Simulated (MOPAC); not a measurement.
**CH5ClO2SiZn (SMILES [OH][Zn][CH2][SiH](O)Cl): a chain of runs**

Aim: a geometry optimisation (singlet CH5ClO2SiZn, MNDOD), then the harmonic vibrations (singlet CH5ClO2SiZn, MNDOD), then the charge distribution (singlet CH5ClO2SiZn, MNDOD), then the energy (triplet CH5ClO2SiZn, MNDOD), then a geometry optimisation (triplet CH5ClO2SiZn, MNDOD) of CH5ClO2SiZn. 

The results are computed with MOPAC 23.2.5.

5 further runs of the same task are left out: 1 that didn't finish, 4 set aside as unsound or not needed.

**1. The structure to begin with**

CH5ClO2SiZn: 11 atoms, total charge 0, spin state singlet. SMILES: `[OH][Zn][CH2][SiH](O)Cl`. Geometry: a rough force-field guess. This is one conformer, not always the lowest. The run starts from this shape.

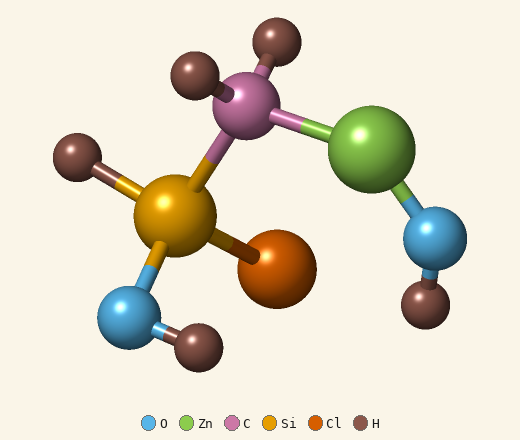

The structure, seen from a chosen angle (oxygen blue, zinc green, carbon pink, silicon amber, chlorine orange, hydrogen brown).

**2. A geometry optimisation at MNDOD (run 1)**

Input file mol.mop:

```
MNDOD GNORM=0.1 PRECISE CYCLES=300 BFGS AUX(PRECISION=6) THREADS=1
CH5ClO2SiZn

O      1.370000 +1     1.455800 +1     1.473200 +1
Zn     0.115100 +1     1.016700 +1     1.650400 +1
C     -1.071900 +1     0.123700 +1     0.524900 +1
Si    -0.321400 +1    -0.641200 +1    -1.037400 +1
O      0.805600 +1    -1.826400 +1    -0.669400 +1
Cl     0.434800 +1     0.850400 +1    -2.254300 +1
H      1.979200 +1     1.328900 +1     0.722100 +1
H     -1.776200 +1     0.892100 +1     0.282800 +1
H     -1.476400 +1    -0.647700 +1     1.226300 +1
H     -1.502100 +1    -1.303400 +1    -1.721500 +1
H      1.508700 +1    -1.305900 +1    -0.176600 +1
```

Run with:

```sh
$ mopac mol.mop
```

mol.out:

```text
MOPAC v23.2.5
MNDOD CALCULATION RESULTS
[...]
 *  GNORM      - EXIT WHEN GRADIENT NORM DROPS BELOW 0.100
[...]
           Empirical Formula: C H5 O2 Zn Si Cl  =    11 atoms
      MOLECULAR POINT GROUP   :   C1
[...]
 CYCLE:     1 TIME:   0.016 TIME LEFT:  2.00D  GRAD.:   197.871 HEAT: -101.8437
[...]
 CYCLE:    87 TIME:   0.008 TIME LEFT:  2.00D  GRAD.:     0.276 HEAT: -150.7624
[...]
     SCF FIELD WAS ACHIEVED
[...]
          FINAL HEAT OF FORMATION =       -150.76248 KCAL/MOL =    -630.79022 KJ/MOL
          COSMO AREA              =        154.46 SQUARE ANGSTROMS
          COSMO VOLUME            =        140.21 CUBIC ANGSTROMS
          GRADIENT NORM           =          0.09679          =       0.02918 PER ATOM
          IONIZATION POTENTIAL    =         11.486932 EV
          HOMO LUMO ENERGIES (EV) =        -11.487 -0.058
          NO. OF FILLED LEVELS    =         17
          MOLECULAR WEIGHT        =        177.9678         POINT GROUP:  C1
[...]
 DIPOLE           X         Y         Z       TOTAL
 POINT-CHG.     0.289    -0.244     1.108     1.171
 HYBRID         1.355     1.691     1.171     2.463
 SUM            1.644     1.447     2.279     3.161
[...]
 * JOB ENDED NORMALLY *
[...]
```

It took 0.91 s on 1 thread of Arm Neoverse N1, shared host.

Steps, from the record of the run:

```
step  energy from the first frame kept (eV)  largest force (eV/Å)
   0                                 0.0000                5.8592
   4                                -1.1692                2.4612
   8                                -1.5497                0.5695
  12                                -1.7304                0.5968
  16                                -1.8457                0.4763
  20                                -1.9526                0.6057
  24                                -2.0113                0.2368
  28                                -2.0370                0.2199
  32                                -2.0611                0.4457
  36                                -2.0894                0.2929
  40                                -2.1091                0.1245
  44                                -2.1124                0.0809
  48                                -2.1150                0.0590
  52                                -2.1161                0.0349
  56                                -2.1167                0.0305
  60                                -2.1180                0.0419
  64                                -2.1192                0.0275
  68                                -2.1193                0.0256
  72                                -2.1199                0.0955
  76                                -2.1203                0.0190
  80                                -2.1205                0.0602
  84                                -2.1213                0.0166
  86                                -2.1213                0.0079
```

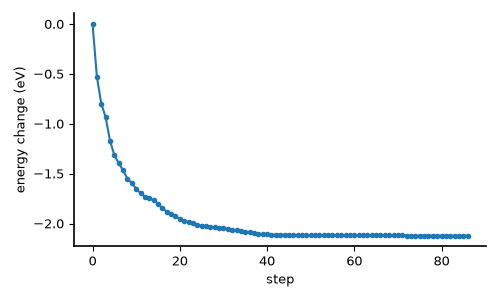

Energy along the run.

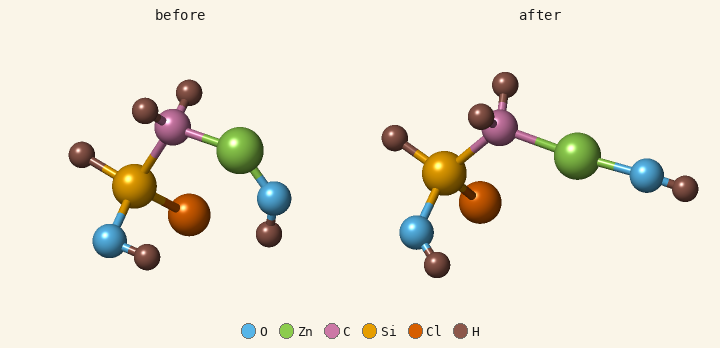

Before and after, at one scale.

After the run. Bond lengths: O1–Zn2 1.729 Å, Zn2–C3 1.908 Å, C3–Si4 1.877 Å, Si4–O5 1.707 Å, Si4–Cl6 2.093 Å, O1–H7 0.921 Å, C3–H8 1.124 Å, C3–H9 1.124 Å, Si4–H10 1.420 Å, O5–H11 0.943 Å. Some angles: O1–Zn2–C3 169.5°, Zn2–C3–Si4 121.0°, C3–Si4–O5 116.1°, C3–Si4–Cl6 110.0°, O5–Si4–Cl6 108.6°, Zn2–O1–H7 161.5°, Zn2–C3–H8 105.4°, Zn2–C3–H9 106.5°, Si4–C3–H8 108.2°, Si4–C3–H9 108.4°.

**3. The harmonic vibrations at MNDOD (run 2)**

Input file job.mop:

```
FORCE THERMO(100,1000,300) MNDOD THREADS=1 AUX(PRECISION=6)
CH5ClO2SiZn charge 0

O      1.384558 +1     2.581691 +1     1.843929 +1
Zn     0.330485 +1     1.491004 +1     1.013805 +1
C     -0.931191 +1     0.190289 +1     0.417050 +1
Si    -0.584389 +1    -0.870480 +1    -1.092050 +1
O      0.588324 +1    -2.095634 +1    -0.894845 +1
Cl    -0.020489 +1     0.340107 +1    -2.703138 +1
H      1.964123 +1     3.277607 +1     2.013794 +1
H     -1.883296 +1     0.759559 +1     0.234806 +1
H     -1.126780 +1    -0.488654 +1     1.290589 +1
H     -1.771346 +1    -1.545665 +1    -1.483094 +1
H      1.494268 +1    -2.004540 +1    -0.647645 +1
```

Run with:

```sh
$ mopac job.mop
```

job.out:

```text
MOPAC v23.2.5
MNDOD CALCULATION RESULTS
[...]
           Empirical Formula: C H5 O2 Zn Si Cl  =    11 atoms
      MOLECULAR POINT GROUP   :   C1
[...]
 DIPOLE           X         Y         Z       TOTAL
 POINT-CHG.    -0.554     0.956    -0.387     1.171
 HYBRID        -2.455    -0.006     0.201     2.463
 SUM           -3.009     0.949    -0.186     3.161
          GRADIENT NORM =   0.09611
[...]
          ZERO POINT ENERGY      41.637 KCAL/MOL
[...]
 FREQUENCY            28.74         Si 4 -- O  5         +23.9% (999.0%)      0.1%
[...]
 FREQUENCY            43.75         Si 4 -- O  5         +20.4% (394.1%)      2.3%
[...]
 FREQUENCY          3159.13         C  3 -- H  8         +52.3% ( 74.3%)     97.5%
[...]
 FREQUENCY          3205.12         C  3 -- H  9         +53.0% ( 71.9%)     97.4%
[...]
 FREQUENCY          4017.00         O  5 -- H 11         +99.6% (100.0%)     99.9%
[...]
 FREQUENCY          4206.70         O  1 -- H  7         +99.5% (100.0%)    100.0%
[...]
           FORCE CONSTANT IN CARTESIAN COORDINATES (Millidynes/A)
    ATOM   CHEMICAL       X               Y               Z
   NUMBER   SYMBOL  FORCE CONSTANT  FORCE CONSTANT  FORCE CONSTANT
      1       O       12.908606        0.962534        0.083483
      2      Zn        6.772653        0.406723        0.344575
      3       C        4.855685        6.622865        6.882654
      4      Si        5.250592        4.747340        7.343748
      5       O        5.747662        0.546047        8.750375
      6      Cl        0.285164        3.089438        0.358114
      7       H        8.955354        0.953098        0.098866
      8       H        0.905323        0.648614        5.268906
      9       H        0.592317        5.123034        1.112762
     10       H        2.908890        0.529461        0.673532
[...]
 * JOB ENDED NORMALLY *
[...]
```

Wall time 0.59 s (1 thread of Arm Neoverse N1, shared host).

**4. Energy and one-electron properties at MNDOD (run 3)**

Input file job.mop:

```
PL DISP ENPART 1SCF CHARGE=0 MNDOD THREADS=1 AUX(PRECISION=6)
CH5ClO2SiZn

O      1.384558 1     2.581691 1     1.843929 1
Zn     0.330485 1     1.491004 1     1.013805 1
C     -0.931191 1     0.190289 1     0.417050 1
Si    -0.584389 1    -0.870480 1    -1.092050 1
O      0.588324 1    -2.095634 1    -0.894845 1
Cl    -0.020489 1     0.340107 1    -2.703138 1
H      1.964123 1     3.277607 1     2.013794 1
H     -1.883296 1     0.759559 1     0.234806 1
H     -1.126780 1    -0.488654 1     1.290589 1
H     -1.771346 1    -1.545665 1    -1.483094 1
H      1.494268 1    -2.004540 1    -0.647645 1
```

Run with:

```sh
$ mopac job.mop
```

job.out:

```text
MOPAC v23.2.5
MNDOD CALCULATION RESULTS
[...]
           Empirical Formula: C H5 O2 Zn Si Cl  =    11 atoms
      MOLECULAR POINT GROUP   :   C1
[...]
     SCF FIELD WAS ACHIEVED
[...]
                              SUM =       -150.76248 KCAL/MOL = FINAL HEAT OF FORMATION
          TOTAL ENERGY            =      -1226.08329 EV
          ELECTRONIC ENERGY       =      -3472.34629 EV
          CORE-CORE REPULSION     =       2246.26300 EV
          COSMO AREA              =        154.46 SQUARE ANGSTROMS
          COSMO VOLUME            =        140.21 CUBIC ANGSTROMS
          IONIZATION POTENTIAL    =         11.486934 EV
          HOMO LUMO ENERGIES (EV) =        -11.487 -0.058
          NO. OF FILLED LEVELS    =         17
          MOLECULAR WEIGHT        =        177.9678         POINT GROUP:  C1
[...]
              NET ATOMIC CHARGES AND DIPOLE CONTRIBUTIONS
  ATOM NO.   TYPE          CHARGE      No. of ELECS.   s-Pop       p-Pop       d-Pop
    1          O          -0.459696        6.4597     1.69421     4.76549
    2         Zn           0.300300        1.6997     0.78623     0.91347
    3          C          -0.307598        4.3076     1.25264     3.05496
    4         Si           0.838263        3.1617     0.97948     1.70389     0.47837
    5          O          -0.457206        6.4572     1.74472     4.71248
    6         Cl          -0.257781        7.2578     1.95100     5.28422     0.02256
    7          H           0.221929        0.7781     0.77807
    8          H           0.055658        0.9443     0.94434
    9          H           0.050615        0.9494     0.94938
   10          H          -0.234986        1.2350     1.23499
   11          H           0.250503        0.7495     0.74950
 DIPOLE           X         Y         Z       TOTAL
[...]
 * JOB ENDED NORMALLY *
[...]
```

Run time: 0.04 s. Hardware: 1 thread of Arm Neoverse N1, shared host.

Atomic charges (e):

```
atom  program's own
  O1         -0.460
 Zn2         +0.300
  C3         -0.308
 Si4         +0.838
  O5         -0.457
 Cl6         -0.258
  H7         +0.222
  H8         +0.056
  H9         +0.051
 H10         -0.235
 H11         +0.251
```

**5. The triplet: the energy at MNDOD (run 4)**

Input file run.mop:

```
MNDOD DISP 1SCF TRIPLET UHF THREADS=1 AUX(PRECISION=6)


O 1.384558 1 2.581691 1 1.843929 1
Zn 0.330485 1 1.491004 1 1.013805 1
C -0.931191 1 0.190289 1 0.417050 1
Si -0.584389 1 -0.870480 1 -1.092050 1
O 0.588324 1 -2.095634 1 -0.894845 1
Cl -0.020489 1 0.340107 1 -2.703138 1
H 1.964123 1 3.277607 1 2.013794 1
H -1.883296 1 0.759559 1 0.234806 1
H -1.126780 1 -0.488654 1 1.290589 1
H -1.771346 1 -1.545665 1 -1.483094 1
H 1.494268 1 -2.004540 1 -0.647645 1
```

Run with:

```sh
$ mopac run.mop
```

run.out:

```text
MOPAC v23.2.5
MNDOD CALCULATION RESULTS
[...]
           Empirical Formula: C H5 O2 Zn Si Cl  =    11 atoms
      MOLECULAR POINT GROUP   :   C1
[...]
     SCF FIELD WAS ACHIEVED
[...]
                              SUM =        -47.65543 KCAL/MOL = FINAL HEAT OF FORMATION
          TOTAL ENERGY            =      -1221.61223 EV
          ELECTRONIC ENERGY       =      -3467.87523 EV
          CORE-CORE REPULSION     =       2246.26300 EV
          COSMO AREA              =        154.46 SQUARE ANGSTROMS
          COSMO VOLUME            =        140.21 CUBIC ANGSTROMS
          IONIZATION POTENTIAL    =          7.089629 EV
          ALPHA SOMO LUMO (EV)    =         -7.090  0.572
          BETA  SOMO LUMO (EV)    =        -11.259 -3.695
          NO. OF ALPHA ELECTRONS  =         18
          NO. OF BETA  ELECTRONS  =         16
          MOLECULAR WEIGHT        =        177.9678         POINT GROUP:  C1
[...]
 DIPOLE           X         Y         Z       TOTAL
 POINT-CHG.    -0.918    -2.126    -0.462     2.361
 HYBRID         0.482     1.393     1.912     2.415
 SUM           -0.436    -0.733     1.450     1.682
[...]
                    (S**2)  =    2.009016
[...]
 * JOB ENDED NORMALLY *
[...]
```

It took 0.06 s on 1 thread of Arm Neoverse N1, shared host.

**6. The triplet: a structure relaxation at MNDOD (run 5)**

Input file input.mop:

```
MNDOD GNORM=0.1 CHARGE=0 UHF TRIPLET CYCLES=200 AUX(PRECISION=6) THREADS=1
job CH5ClO2SiZn

O      1.384558 1     2.581691 1     1.843929 1
Zn     0.330485 1     1.491004 1     1.013805 1
C     -0.931191 1     0.190289 1     0.417050 1
Si    -0.584389 1    -0.870480 1    -1.092050 1
O      0.588324 1    -2.095634 1    -0.894845 1
Cl    -0.020489 1     0.340107 1    -2.703138 1
H      1.964123 1     3.277607 1     2.013794 1
H     -1.883296 1     0.759559 1     0.234806 1
H     -1.126780 1    -0.488654 1     1.290589 1
H     -1.771346 1    -1.545665 1    -1.483094 1
H      1.494268 1    -2.004540 1    -0.647645 1
```

Run with:

```sh
$ mopac input.mop
```

input.out:

```text
MOPAC v23.2.5
MNDOD CALCULATION RESULTS
[...]
 *  GNORM      - EXIT WHEN GRADIENT NORM DROPS BELOW 0.100
[...]
           Empirical Formula: C H5 O2 Zn Si Cl  =    11 atoms
      MOLECULAR POINT GROUP   :   C1
[...]
 CYCLE:     1 TIME:   0.027 TIME LEFT:  2.00D  GRAD.:   166.019 HEAT: -47.65543
[...]
 CYCLE:   117 TIME:   0.012 TIME LEFT:  2.00D  GRAD.:     0.067 HEAT: -93.07367
[...]
     SCF FIELD WAS ACHIEVED
[...]
          FINAL HEAT OF FORMATION =        -93.07367 KCAL/MOL =    -389.42023 KJ/MOL
          COSMO AREA              =        175.45 SQUARE ANGSTROMS
          COSMO VOLUME            =        145.46 CUBIC ANGSTROMS
          GRADIENT NORM           =          0.06726          =       0.02028 PER ATOM
          IONIZATION POTENTIAL    =          9.661121 EV
          ALPHA SOMO LUMO (EV)    =         -9.661  0.631
          BETA  SOMO LUMO (EV)    =        -11.552 -1.465
          NO. OF ALPHA ELECTRONS  =         18
          NO. OF BETA  ELECTRONS  =         16
          MOLECULAR WEIGHT        =        177.9678         POINT GROUP:  C1
[...]
 DIPOLE           X         Y         Z       TOTAL
 POINT-CHG.     0.465     0.923     0.338     1.088
 HYBRID         0.789    -0.858     1.822     2.163
 SUM            1.254     0.065     2.160     2.498
[...]
                    (S**2)  =    2.009686
[...]
 * JOB ENDED NORMALLY *
[...]
```

It took 1.5 s on 1 thread of Arm Neoverse N1, shared host.

Steps, from the record of the run:

```
step  energy from the first frame kept (eV)  largest force (eV/Å)
   0                                 0.0000                6.1482
   5                                -1.2997                1.3753
  10                                -1.4777                0.7741
  15                                -1.5481                0.2821
  20                                -1.7128                1.1309
  25                                -1.8587                0.6381
  30                                -1.9026                0.1494
  35                                -1.9224                0.2028
  40                                -1.9256                0.0829
  45                                -1.9330                0.2182
  50                                -1.9378                0.1448
  55                                -1.9390                0.0262
  60                                -1.9396                0.0367
  65                                -1.9439                0.0730
  70                                -1.9495                0.3047
  75                                -1.9554                0.2601
  80                                -1.9629                0.0654
  85                                -1.9667                0.2035
  90                                -1.9683                0.1010
  95                                -1.9691                0.0199
 100                                -1.9692                0.0053
 105                                -1.9692                0.0180
 110                                -1.9693                0.0072
 115                                -1.9695                0.0034
 116                                -1.9695                0.0017
```

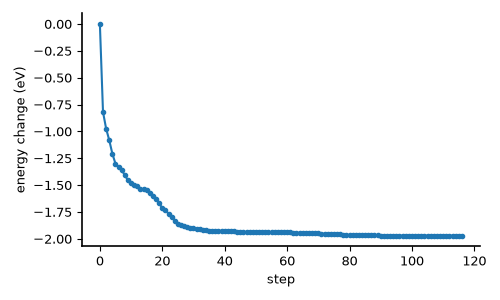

Energy along the run.

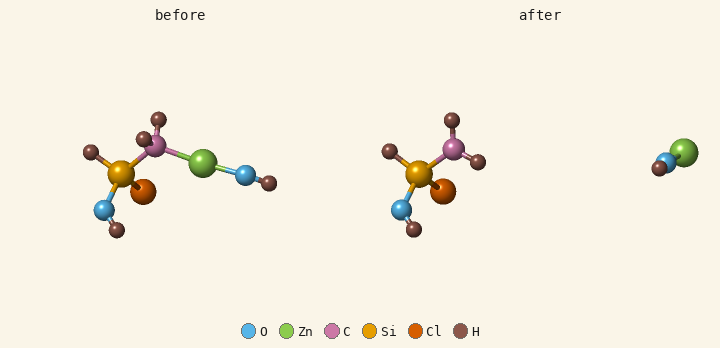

Before and after, at one scale.

After the run. Bond lengths: O1–Zn2 1.739 Å, C3–Si4 1.842 Å, Si4–O5 1.703 Å, Si4–Cl6 2.083 Å, O1–H7 0.921 Å, C3–H8 1.092 Å, C3–H9 1.093 Å, Si4–H10 1.415 Å, O5–H11 0.944 Å. Some angles: C3–Si4–O5 113.8°, C3–Si4–Cl6 107.0°, O5–Si4–Cl6 109.7°, Zn2–O1–H7 172.6°, C3–Si4–H10 111.3°, O5–Si4–H10 106.7°, Cl6–Si4–H10 108.3°, Si4–C3–H8 122.3°, Si4–C3–H9 122.9°, Si4–O5–H11 128.5°.

**7. Results**

```
                                                              quantity            value
                                           run 1, MNDOD: dipole moment           3.16 D
                                             run 1, MNDOD: HOMO energy        -11.49 eV
                                             run 1, MNDOD: LUMO energy         -0.06 eV
                                           run 1, MNDOD: HOMO–LUMO gap         11.43 eV
                                       run 1, MNDOD: heat of formation  -150.8 kcal/mol
                              run 2, MNDOD: lowest harmonic wavenumber          29 cm⁻¹
                             run 2, MNDOD: highest harmonic wavenumber        4207 cm⁻¹
                                       run 2, MNDOD: zero-point energy     174.2 kJ/mol
                                            run 3, MNDOD: total energy     -45.05773 Eh
                                          triplet, run 4: total energy     -44.89342 Eh
                                         triplet, run 4: dipole moment           1.68 D
                            triplet, run 4: HOMO energy (over α and β)         -7.09 eV
                            triplet, run 4: LUMO energy (over α and β)         -3.69 eV
                                     triplet, run 4: heat of formation   -47.7 kcal/mol
                                                  triplet, run 4: ⟨S²⟩            2.009
                                         triplet, run 5: dipole moment           2.50 D
                            triplet, run 5: HOMO energy (over α and β)         -9.66 eV
                            triplet, run 5: LUMO energy (over α and β)         -1.47 eV
                                     triplet, run 5: heat of formation   -93.1 kcal/mol
                                                  triplet, run 5: ⟨S²⟩            2.010
                      vertical energy of the triplet above the singlet         4.471 eV
adiabatic energy of the triplet above the singlet (no zero-point term)         2.502 eV
```

In words: At this shape the triplet lies 4.47 eV (103 kcal/mol) above the singlet. The adiabatic energy of the triplet above the singlet (no zero-point term) is 2.50 eV (241 kJ/mol). The second species lost a bond as it relaxed, so this leads to another structure. The optimisation (run 1, MNDOD) took 86 steps and changed the energy by -2.121 eV. All 27 modes (run 2, MNDOD) are real, though the softest (29 cm⁻¹) is within numerical noise. The optimisation (triplet, run 5) took 116 steps and changed the energy by -1.970 eV. Bonds broke or formed on the way.
